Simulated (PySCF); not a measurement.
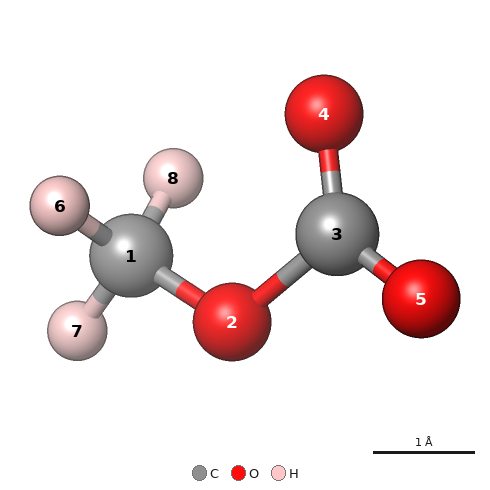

Orthographic view. Distant atoms are faded towards the background colour. State: charge −1, singlet. Geometry: an end point of a reaction path computed with GFN2-xTB.

Give the geometry as a Z-matrix, atoms in numerical order, with these reference atoms: 2 to 1; 3 to 2, 1; 4 to 3, 2, 1; 5 to 3, 4, 2; 6 to 1, 2, 3; 7 to 1, 6, 2; 8 to 1, 7, 6.

```
C  
O    1   1.389
C    2   1.481   1   115.4
O    3   1.221   2   115.4   1    -1.1
O    3   1.218   4   132.9   2   179.8
H    1   1.101   2   111.6   3   -75.5
H    1   1.096   6   109.1   2   118.9
H    1   1.097   7   109.6   6  -117.5
```

Cost: the PBE0/pcSseg-1 NMR shielding run behind this (8 atoms in its input) took 3.9 s of wall time on one thread of AMD EPYC 7B13, with a peak memory of 0.45 GiB. The host was shared with other jobs, which can slow a run.
